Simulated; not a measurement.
# AlH5N2O: molecular dynamics

The plan is to follow the molecule's vibrations and see whether its bonds hold. The start is relaxed first. Runs: 166 steps of 0.25 fs at constant energy, with velocities drawn for 500 K; 166 steps of 0.5 fs at constant energy, with velocities drawn for 1000 K; 166 steps of 1 fs under a Langevin thermostat, set from 300 K to 600 K by a schedule.

All numbers below are computed with an electronic-structure code (RKS BLYP-D4/STO-3G).

**1. The system as given**

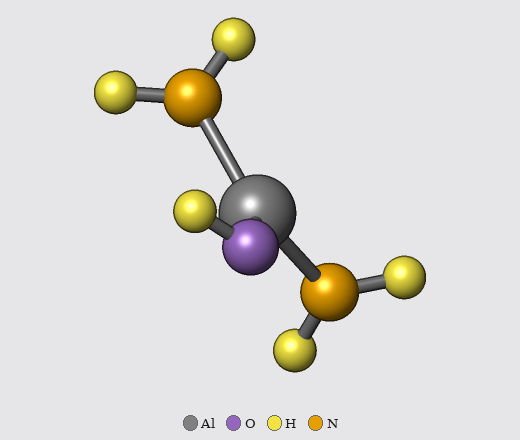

The starting structure, seen from a free direction (aluminium grey, oxygen purple, hydrogen yellow, nitrogen amber).

Coordinates:

```xyz
9

Al    0.0000    0.0000    0.0000
O     0.0000    0.0000    1.7800
H    -0.9095   -0.2814    2.1171
N     1.6627    0.0000   -0.9600
H     2.1293   -0.9179   -1.2118
H     2.1141    0.9179   -1.2382
N    -1.6627    0.0000   -0.9600
H    -2.3316   -0.8164   -0.8614
H    -1.9118    0.8164   -1.5886
```

**2. Preparing the start**

Input file input.yaml:

```yaml
crystal:
  periodic: [false, false, false]
  atoms:
    - { symbol: Al, position_ang: [0.0, 0.0, 0.0] }
    - { symbol: O, position_ang: [0.0, 0.0, 1.78] }
    - { symbol: H, position_ang: [-0.9095, -0.2814, 2.1171] }
    - { symbol: "N", position_ang: [1.6627, 0.0, -0.96] }
    - { symbol: H, position_ang: [2.1293, -0.9179, -1.2118] }
    - { symbol: H, position_ang: [2.1141, 0.9179, -1.2382] }
    - { symbol: "N", position_ang: [-1.6627, 0.0, -0.96] }
    - { symbol: H, position_ang: [-2.3316, -0.8164, -0.8614] }
    - { symbol: H, position_ang: [-1.9118, 0.8164, -1.5886] }
basis:
  gaussian: { orbitals: STO-3G }
hamiltonian:
  xc: blyp
  dispersion: d4
relax:
  f_tol: 0.02
  max_steps: 40
output:
  orbitals: {}
```

Launch:

```
$ dft run input.yaml --threads 1 --pin off --max-ram 2048MiB --backend cpu --events-out ev --progress --plain --runs-dir out
```

The program printed, cut to the lines that bear on the results:

```text
Warning: RAYON_NUM_THREADS=1 ignored (pool sized by the plan → 1); use --threads N
[...]
Functional definition: BLYP
[...]
397 factors; integrals over basis functions are off by at most 2.0e-5 eV
[...]
mean field -11554.81274822 eV, -424.6315363636 hartree, gradient 1.4e-5 eV, S^2 0.000000; 0 other end points of the search recorded, 0 dependent functions left out
[...]
reference -11554.81302199 eV, -424.6315464246 hartree; 20, 20 occupied and 9, 9 virtual orbitals, 397 factors
relax step   1: F+E_penalty+E_count = -11555.09482394 eV  Δ(F+E_penalty+E_count) = +0.000e0 eV  max|allowed force component| = 3.239e0 eV/Å  Δτ_max = 0.0000 Å  (23 SCF iters, accepted)
[...]
relax step   4: F+E_penalty+E_count = -11556.33622192 eV  Δ(F+E_penalty+E_count) = -8.074e-2 eV  max|allowed force component| = 5.391e-1 eV/Å  Δτ_max = 0.2000 Å  (25 SCF iters, accepted)
[...]
relax step   7: F+E_penalty+E_count = -11556.57756864 eV  Δ(F+E_penalty+E_count) = -7.471e-2 eV  max|allowed force component| = 5.126e-1 eV/Å  Δτ_max = 0.2000 Å  (31 SCF iters, accepted)
[...]
relax step  10: F+E_penalty+E_count = -11556.72323307 eV  Δ(F+E_penalty+E_count) = -3.419e-2 eV  max|allowed force component| = 2.080e-1 eV/Å  Δτ_max = 0.2000 Å  (25 SCF iters, accepted)
[...]
relax step  12: F+E_penalty+E_count = -11556.73993045 eV  Δ(F+E_penalty+E_count) = -1.188e-2 eV  max|allowed force component| = 2.443e-1 eV/Å  Δτ_max = 0.0621 Å  (25 SCF iters, accepted)
[...]
relax step  13: F+E_penalty+E_count = -11556.74391906 eV  Δ(F+E_penalty+E_count) = -3.989e-3 eV  max|allowed force component| = 4.952e-2 eV/Å  Δτ_max = 0.0677 Å  (24 SCF iters, accepted)
[...]
397 factors; integrals over basis functions are off by at most 8.7e-5 eV
mean field -11556.44029641 eV, -424.6913476566 hartree, gradient 2.4e-5 eV, S^2 0.000000; 0 other end points of the search recorded, 0 dependent functions left out
[...]
reference -11556.44055202 eV, -424.6913570501 hartree; 20, 20 occupied and 9, 9 virtual orbitals, 397 factors
```

**3. The log goes on: start relaxed**

Output, continued, cut to the lines that bear on the results:

```text
relax step  14: F+E_penalty+E_count = -11556.74416874 eV  Δ(F+E_penalty+E_count) = -2.497e-4 eV  max|allowed force component| = 1.765e-1 eV/Å  Δτ_max = 0.0153 Å  (25 SCF iters, accepted)
[...]
relax step  16: F+E_penalty+E_count = -11556.74544125 eV  Δ(F+E_penalty+E_count) = -1.273e-3 eV  max|allowed force component| = 3.666e-2 eV/Å  Δτ_max = 0.0142 Å  (25 SCF iters, accepted)
[...]
relax step  18: F+E_penalty+E_count = -11556.74616647 eV  Δ(F+E_penalty+E_count) = -4.701e-4 eV  max|allowed force component| = 8.040e-2 eV/Å  Δτ_max = 0.0304 Å  (26 SCF iters, accepted)
[...]
relax step  20: F+E_penalty+E_count = -11556.74687656 eV  Δ(F+E_penalty+E_count) = -4.375e-4 eV  max|allowed force component| = 5.516e-2 eV/Å  Δτ_max = 0.0221 Å  (25 SCF iters, accepted)
[...]
Total energy: -11556.74769386 eV, -424.7026443043 hartree
Atom 0 at    -0.014599    -0.120436    -0.035418 Å, force     0.003619     0.002564    -0.003588 eV/Å
Atom 1 at     0.074536    -0.614138     1.620301 Å, force    -0.000843    -0.001248     0.000987 eV/Å
Atom 2 at    -0.919045    -0.586614     1.931169 Å, force     0.001117     0.000208     0.000165 eV/Å
Atom 3 at     1.488519    -0.023802    -0.927546 Å, force    -0.002790     0.008127    -0.002545 eV/Å
Atom 4 at     2.434339    -0.072870    -0.481725 Å, force    -0.001630    -0.001680    -0.000570 eV/Å
Atom 5 at     1.590874     0.439292    -1.861014 Å, force    -0.000696    -0.005342     0.005853 eV/Å
Atom 6 at    -1.530874     0.363926    -0.816983 Å, force     0.013969    -0.003202    -0.007806 eV/Å
Atom 7 at    -2.446817    -0.033940    -0.482673 Å, force    -0.013481    -0.002247     0.005937 eV/Å
Atom 8 at    -1.586433     0.367181    -1.869011 Å, force     0.000735     0.002820     0.001567 eV/Å
Dipole moment:    -0.163571    -0.041199    -0.162991 e Å
```

Run time: 40 s. Hardware: 1 thread of Arm Neoverse V1, shared host; peak memory 0.12 GiB.

The steps of the relaxation:

```tsv
step	energy from step 1 (eV)	largest force component (eV/Å)
1	0.0000	3.2386
2	-0.9087	1.4467
3	-1.1607	0.9377
4	-1.2414	0.5391
5	-1.3132	0.6391
6	-1.4080	0.4974
7	-1.4827	0.5126
8	-1.5404	0.3534
9	-1.5942	0.2261
10	-1.6284	0.2080
11	-1.6332	0.5502
12	-1.6451	0.2443
13	-1.6491	0.0495
14	-1.6493	0.1765
15x	-1.6492	0.2118
16	-1.6506	0.0367
17	-1.6509	0.0550
18	-1.6513	0.0804
19	-1.6516	0.0718
20	-1.6521	0.0552
21	-1.6523	0.0688
22	-1.6524	0.0380
23	-1.6525	0.0145
24	-1.6526	0.0140
```

Step 1 is the start. 1 step was tried and not accepted (marked x).

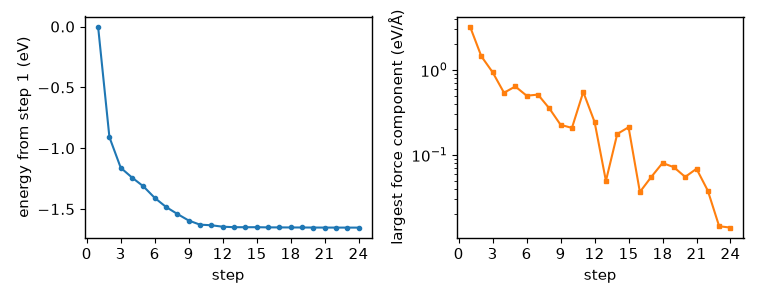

Energy and largest force along the relaxation.

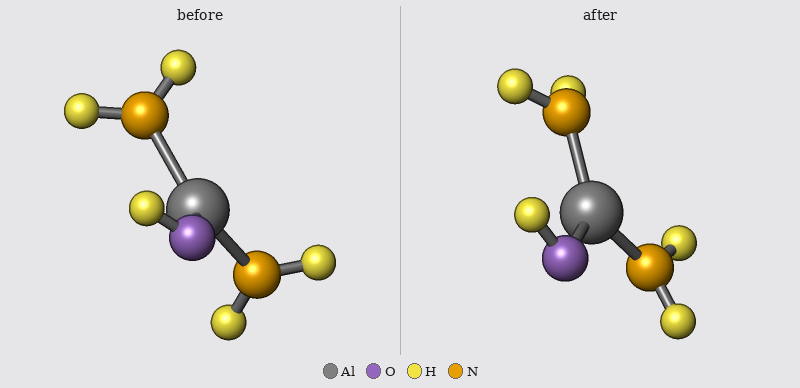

Before and after, at one scale.

After: Bond lengths: Al1–O2 1.730 Å, O2–H3 1.041 Å, Al1–N4 1.751 Å, N4–H5 1.047 Å, N4–H6 1.047 Å, Al1–N7 1.773 Å, N7–H8 1.053 Å, N7–H9 1.053 Å. Angles: Al1–O2–H3 103.2°, O2–Al1–N4 117.3°, O2–Al1–N7 122.9°, N4–Al1–N7 119.6°, Al1–N4–H5 123.8°, Al1–N4–H6 124.2°, H5–N4–H6 108.2°, Al1–N7–H8 120.0°, Al1–N7–H9 119.1°, H8–N7–H9 105.8°.

**4. Run 1**

166 steps of 0.25 fs at constant energy, with velocities drawn for 500 K, from the relaxed start.

Input file input.yaml:

```yaml
crystal:
  periodic: [false, false, false]
  atoms:
    - { symbol: Al, position_ang: [-0.014599, -0.120436, -0.035418] }
    - { symbol: O, position_ang: [0.074536, -0.614138, 1.620301] }
    - { symbol: H, position_ang: [-0.919045, -0.586614, 1.931169] }
    - { symbol: "N", position_ang: [1.488519, -0.023802, -0.927546] }
    - { symbol: H, position_ang: [2.434339, -0.07287, -0.481725] }
    - { symbol: H, position_ang: [1.590874, 0.439292, -1.861014] }
    - { symbol: "N", position_ang: [-1.530874, 0.363926, -0.816983] }
    - { symbol: H, position_ang: [-2.446817, -0.03394, -0.482673] }
    - { symbol: H, position_ang: [-1.586433, 0.367181, -1.869011] }
basis:
  gaussian: { orbitals: STO-3G }
hamiltonian:
  xc: blyp
  dispersion: d4
md:
  timestep: 0.25
  n_steps: 166
  ensemble: nve
  temperature: 500.0
  initial_velocities: maxwell_boltzmann
  seed: 657699
```

Launch:

```
$ dft run input.yaml --threads 1 --pin off --max-ram 2048MiB --backend cpu --events-out ev --progress --plain --runs-dir out
```

The program printed, cut to the lines that bear on the results:

```text
Warning: RAYON_NUM_THREADS=1 ignored (pool sized by the plan → 1); use --threads N
[...]
[... 1 set-up line as earlier in the session ...]
[...]
403 factors; integrals over basis functions are off by at most 2.3e-5 eV
[...]
mean field -11556.44383353 eV, -424.6914776431 hartree, gradient 3.1e-5 eV, S^2 0.000000; 0 other end points of the search recorded, 0 dependent functions left out
[...]
reference -11556.44408991 eV, -424.6914870651 hartree; 20, 20 occupied and 9, 9 virtual orbitals, 403 factors
md step     0: t =     0.00 fs  T =   500.0 K  F+E_penalty+E_count = -11556.74743105 eV  E_kin = 0.452410 eV  conserved = -11556.29502106 eV  (23 SCF iters)
[...]
md step    21: t =     5.25 fs  T =   299.5 K  F+E_penalty+E_count = -11556.56551218 eV  E_kin = 0.270952 eV  conserved = -11556.29456066 eV  (28 SCF iters)
[...]
md step    42: t =    10.50 fs  T =   271.7 K  F+E_penalty+E_count = -11556.54032045 eV  E_kin = 0.245853 eV  conserved = -11556.29446718 eV  (26 SCF iters)
[...]
md step    63: t =    15.75 fs  T =   272.7 K  F+E_penalty+E_count = -11556.54085256 eV  E_kin = 0.246736 eV  conserved = -11556.29411679 eV  (21 SCF iters)
[...]
md step    82: t =    20.50 fs  T =   252.0 K  F+E_penalty+E_count = -11556.52219730 eV  E_kin = 0.228028 eV  conserved = -11556.29416972 eV  (21 SCF iters)
md step    83: t =    20.75 fs  T =   213.0 K  F+E_penalty+E_count = -11556.48667690 eV  E_kin = 0.192701 eV  conserved = -11556.29397567 eV  (21 SCF iters)
```

**5. The output, continued: dynamics from the start**

The log, continued, cut to the lines that bear on the results:

```text
md step    84: t =    21.00 fs  T =   179.5 K  F+E_penalty+E_count = -11556.45627926 eV  E_kin = 0.162455 eV  conserved = -11556.29382406 eV  (21 SCF iters)
[...]
md step   104: t =    26.00 fs  T =    94.9 K  F+E_penalty+E_count = -11556.37973164 eV  E_kin = 0.085908 eV  conserved = -11556.29382382 eV  (21 SCF iters)
[...]
md step   124: t =    31.00 fs  T =   157.7 K  F+E_penalty+E_count = -11556.43648420 eV  E_kin = 0.142709 eV  conserved = -11556.29377566 eV  (21 SCF iters)
[...]
md step   144: t =    36.00 fs  T =   187.5 K  F+E_penalty+E_count = -11556.46351625 eV  E_kin = 0.169663 eV  conserved = -11556.29385302 eV  (21 SCF iters)
[...]
md step   164: t =    41.00 fs  T =    76.2 K  F+E_penalty+E_count = -11556.36266073 eV  E_kin = 0.068905 eV  conserved = -11556.29375554 eV  (21 SCF iters)
[...]
Total energy: -11556.36437485 eV, -424.6885575904 hartree
Atom 0 at     0.024312    -0.079327     0.013267 Å, force    -1.217985     0.867363    -2.808019 eV/Å
Atom 1 at     0.020610    -0.621545     1.612935 Å, force    -1.836939    -0.532507     1.454502 eV/Å
Atom 2 at    -1.057612    -0.691332     1.761588 Å, force     1.784421     0.062381     0.032360 eV/Å
Atom 3 at     1.502588    -0.069901    -1.037120 Å, force    -0.869583    -1.020203     0.539892 eV/Å
Atom 4 at     2.334754    -0.038455    -0.429628 Å, force     1.426013    -0.813583     1.345477 eV/Å
Atom 5 at     1.699021     0.830295    -1.487526 Å, force    -0.572827     1.709919    -1.437787 eV/Å
Atom 6 at    -1.535286     0.300489    -0.821202 Å, force     1.089562    -0.225449     0.803362 eV/Å
Atom 7 at    -2.474235     0.315900    -0.377416 Å, force    -0.305792    -0.052048     0.659113 eV/Å
Atom 8 at    -1.748861     0.235901    -1.835285 Å, force     0.503130     0.004127    -0.588901 eV/Å
Dipole moment:    -0.191517     0.209120     0.120242 e Å
```

It took 3.7 min on 1 thread of Arm Neoverse V1, shared host; peak memory 0.085 GiB.

**6. What the atoms did**

The trajectory, every 7 steps (energies from step 0):

```tsv
time (fs)	T (K)	potential energy change (meV/atom)	total energy change (meV/atom)
0.0	500	0.0	0.00
1.8	297	20.5	0.13
3.5	313	18.8	0.07
5.2	299	20.2	0.05
7.0	127	37.6	0.14
8.8	287	21.4	0.05
10.5	272	23.0	0.06
12.2	179	32.4	0.13
14.0	353	14.9	0.03
15.8	273	23.0	0.10
17.5	291	21.1	0.11
19.2	412	8.9	0.01
21.0	180	32.4	0.13
22.8	186	31.7	0.08
24.5	207	29.5	0.06
26.2	92	41.1	0.14
28.0	262	23.9	0.05
29.8	272	23.0	0.06
31.5	159	34.4	0.14
33.2	313	18.9	0.04
35.0	252	25.0	0.09
36.8	204	29.8	0.12
38.5	308	19.4	0.03
40.2	138	36.5	0.11
41.5	78	42.6	0.14
```

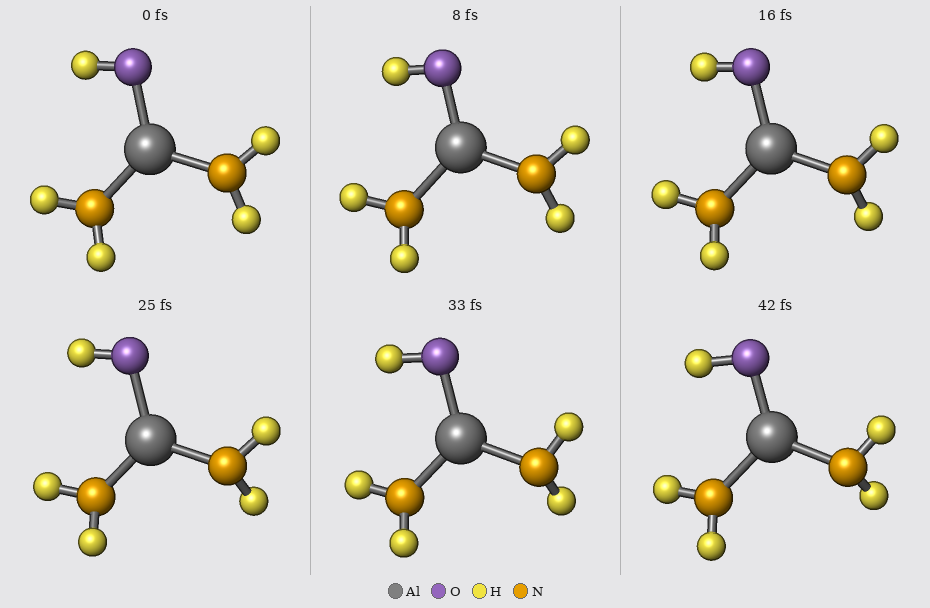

Six frames of the run, seen from a chosen angle. Sticks join atoms within a bonding distance in each frame.

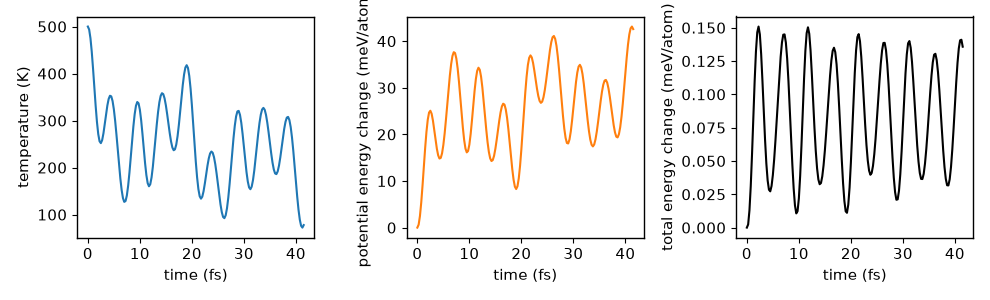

Time series of the run, each on its own scale.

**7. Snapshots as a file**

Positions (Å) and forces (eV/Å):

```xyz
9
time_fs=5.2 T=299 dE=0.1819
Al    0.005   -0.121   -0.009   -1.220    0.790   -2.226
O     0.067   -0.611    1.602   -0.051   -0.357    1.209
H    -0.945   -0.585    1.829   -0.116   -0.111    0.385
N     1.473   -0.034   -0.938    1.962    0.987   -1.393
H     2.449   -0.094   -0.510   -0.718   -0.172    0.112
H     1.653    0.586   -1.817   -0.807   -0.892    1.166
N    -1.539    0.361   -0.833   -0.086   -0.347    0.345
H    -2.477    0.035   -0.446    0.487    0.095    0.142
H    -1.697    0.309   -1.882    0.549    0.007    0.260
9
time_fs=10.5 T=272 dE=0.2071
Al    0.014   -0.114   -0.002   -1.406    0.856   -2.714
O     0.059   -0.612    1.602   -1.201   -0.433    1.648
H    -0.989   -0.611    1.811    1.063   -0.098    0.124
N     1.481   -0.036   -0.958   -0.876   -1.312    1.373
H     2.388   -0.154   -0.483    0.858    0.039    0.171
H     1.573    0.638   -1.702    0.368    1.286   -1.532
N    -1.543    0.352   -0.840    1.588   -0.097    1.204
H    -2.443    0.109   -0.370   -0.435   -0.122    0.028
H    -1.690    0.252   -1.868    0.040   -0.118   -0.302
9
time_fs=15.5 T=293 dE=0.1881
Al    0.010   -0.100   -0.019   -0.955    0.126   -0.362
O     0.043   -0.620    1.623    1.015    0.008   -0.155
H    -0.947   -0.657    1.859   -1.020   -0.066    0.360
N     1.485   -0.046   -0.971    0.596    1.028   -0.914
H     2.423   -0.187   -0.458   -0.661    0.617   -0.782
H     1.540    0.787   -1.701    0.500   -1.605    1.470
N    -1.527    0.342   -0.830    0.313   -0.148    0.485
H    -2.445    0.168   -0.316    0.388    0.006   -0.634
H    -1.662    0.174   -1.869   -0.176    0.035    0.531
9
time_fs=20.8 T=213 dE=0.2608
Al   -0.003   -0.084   -0.040    0.399   -0.720    1.767
O     0.033   -0.629    1.647   -1.095    0.124   -0.341
H    -1.002   -0.717    1.958    1.418    0.259   -0.781
N     1.492   -0.051   -0.989   -0.904   -1.358    0.707
H     2.413   -0.119   -0.539    0.972   -0.526    1.004
H     1.619    0.766   -1.561   -0.071    1.976   -1.827
N    -1.500    0.329   -0.810   -0.188    0.228   -0.464
H    -2.422    0.218   -0.356   -0.614   -0.060    0.568
H    -1.667    0.098   -1.809    0.083    0.077   -0.632
9
time_fs=26.0 T=95 dE=0.3677
Al   -0.011   -0.075   -0.043    1.584   -0.954    2.809
O     0.020   -0.634    1.659    2.257    0.658   -1.961
H    -0.936   -0.733    1.940   -1.993   -0.081    0.279
N     1.498   -0.060   -1.008    1.861    1.788   -0.710
H     2.464   -0.127   -0.482   -1.513   -0.037   -0.378
H     1.661    0.885   -1.597   -0.555   -1.828    1.032
N    -1.485    0.319   -0.799   -2.497    0.085   -1.276
H    -2.443    0.263   -0.330    0.759    0.009   -0.222
H    -1.653    0.056   -1.816    0.096    0.358    0.427
9
time_fs=31.0 T=158 dE=0.3109
Al   -0.007   -0.075   -0.024    1.208   -0.512    0.535
O     0.023   -0.631    1.649   -1.518    0.047   -0.213
H    -1.039   -0.734    1.893    1.753    0.260   -0.549
N     1.518   -0.052   -1.031   -2.822   -2.336    1.356
H     2.340   -0.165   -0.429    1.524    0.172    0.610
H     1.611    0.804   -1.551    0.667    2.174   -1.288
N    -1.502    0.312   -0.808    0.590    0.236    0.055
H    -2.399    0.303   -0.305   -0.964   -0.087    0.131
H    -1.632    0.081   -1.806   -0.437    0.047   -0.637
9
time_fs=36.2 T=186 dE=0.2852
Al    0.009   -0.079    0.001   -0.043    0.407   -1.347
O     0.017   -0.626    1.630    2.018    0.143   -0.284
H    -0.967   -0.699    1.779   -2.136   -0.247    0.689
N     1.510   -0.063   -1.041    0.910    0.940    0.554
H     2.377   -0.134   -0.346   -1.003    0.455   -1.228
H     1.664    0.902   -1.591   -0.153   -1.604    1.220
N    -1.521    0.307   -0.818   -0.219   -0.165    0.261
H    -2.459    0.322   -0.309    0.580   -0.116   -0.532
H    -1.694    0.141   -1.854    0.046    0.186    0.666
9
time_fs=41.5 T=78 dE=0.3833
Al    0.024   -0.079    0.013   -1.218    0.867   -2.808
O     0.021   -0.622    1.613   -1.837   -0.532    1.454
H    -1.058   -0.691    1.762    1.784    0.062    0.032
N     1.503   -0.070   -1.037   -0.870   -1.020    0.540
H     2.335   -0.038   -0.430    1.426   -0.814    1.345
H     1.699    0.830   -1.488   -0.573    1.710   -1.438
N    -1.535    0.300   -0.821    1.090   -0.225    0.803
H    -2.474    0.316   -0.377   -0.306   -0.052    0.659
H    -1.749    0.236   -1.835    0.503    0.004   -0.589
```

On run 1: The temperature starts at 500 K and averages 211 K in the second half, where it ranges from 72 to 327 K. About half is expected from a start at a minimum: kinetic energy passes into potential energy until both shares match. The total energy strays from its start by at most 0.15 meV/atom, 0.6 % of the mean kinetic energy, which is good for a step of 0.25 fs. The bonding pattern survives the run.

**8. Run 2**

166 steps of 0.5 fs at constant energy, with velocities drawn for 1000 K, from the relaxed start.

Edit input.yaml of step 4 so:

```diff
@@ -18,7 +18,7 @@
 md:
-  timestep: 0.25
+  timestep: 0.5
   n_steps: 166
   ensemble: nve
-  temperature: 500.0
+  temperature: 1000.0
   initial_velocities: maxwell_boltzmann
-  seed: 657699
+  seed: 597052
```

Launch:

```
$ dft run input.yaml --threads 1 --pin off --max-ram 2048MiB --backend cpu --events-out ev --progress --plain --runs-dir out
```

The program printed, cut to the lines that bear on the results:

```text
Warning: RAYON_NUM_THREADS=1 ignored (pool sized by the plan → 1); use --threads N
[...]
[... 1 set-up line as earlier in the session ...]
[...]
403 factors; integrals over basis functions are off by at most 2.3e-5 eV
[...]
mean field -11556.44383353 eV, -424.6914776431 hartree, gradient 3.1e-5 eV, S^2 0.000000; 0 other end points of the search recorded, 0 dependent functions left out
[...]
reference -11556.44408991 eV, -424.6914870651 hartree; 20, 20 occupied and 9, 9 virtual orbitals, 403 factors
md step     0: t =     0.00 fs  T =  1000.0 K  F+E_penalty+E_count = -11556.74743105 eV  E_kin = 0.904820 eV  conserved = -11555.84261106 eV  (23 SCF iters)
[...]
md step    20: t =    10.00 fs  T =   551.6 K  F+E_penalty+E_count = -11556.34049967 eV  E_kin = 0.499102 eV  conserved = -11555.84139758 eV  (27 SCF iters, 3 dispersion substeps)
[...]
md step    40: t =    20.00 fs  T =   459.4 K  F+E_penalty+E_count = -11556.25682842 eV  E_kin = 0.415641 eV  conserved = -11555.84118733 eV  (27 SCF iters, 3 dispersion substeps)
[...]
md step    60: t =    30.00 fs  T =   504.4 K  F+E_penalty+E_count = -11556.29726200 eV  E_kin = 0.456375 eV  conserved = -11555.84088690 eV  (26 SCF iters, 3 dispersion substeps)
[...]
md step    80: t =    40.00 fs  T =   749.5 K  F+E_penalty+E_count = -11556.51910260 eV  E_kin = 0.678141 eV  conserved = -11555.84096152 eV  (26 SCF iters, 3 dispersion substeps)
md step    81: t =    40.50 fs  T =   748.0 K  F+E_penalty+E_count = -11556.51810372 eV  E_kin = 0.676814 eV  conserved = -11555.84128974 eV  (26 SCF iters, 3 dispersion substeps)
```

(Continued in part 2 of 2.)
